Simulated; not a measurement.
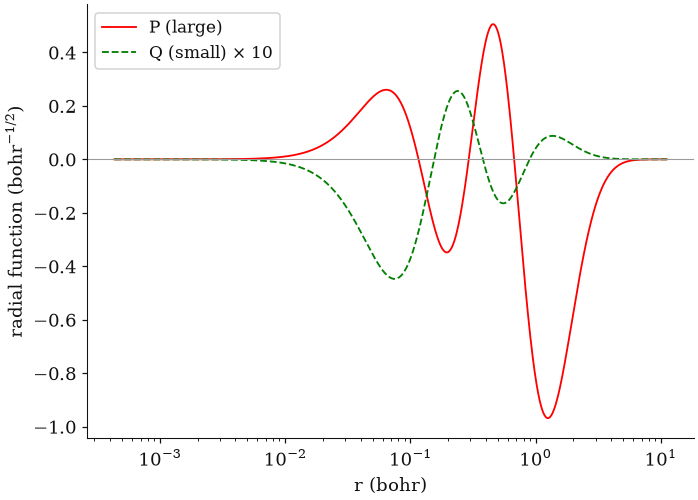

Atomic livermorium (Lv) in the configuration [Rn] 5f14 6d10 7s2 7p4 (open shells shared over both j by 2j + 1). All numbers are computed, not measured: Dirac Kohn-Sham, relativistic LDA (MacDonald-Vosko exchange, VWN5 correlation), spin-unpolarised, spherical densities, finite nucleus (the in-house radial solver).

The plot shows the large and small radial components of one occupied spinor.

Which spinor (n, l, j) is it?

It is 6d5/2. The spinor has κ = −3: the large component has l = 2 and 3 radial nodes (r = 0.116, 0.292 and 0.672 bohr), the small one has l = 3. The small component carries 0.033 % of the norm; ⟨r⟩ = 1.45 bohr and the eigenvalue is −23.8 eV. The nodes of P give n − l − 1 and its extent picks the shell; Q has as many nodes as P for κ < 0 and one more for κ > 0.

Run time: the run behind this needed 0.22 s (wall time) on one thread (processor not recorded).
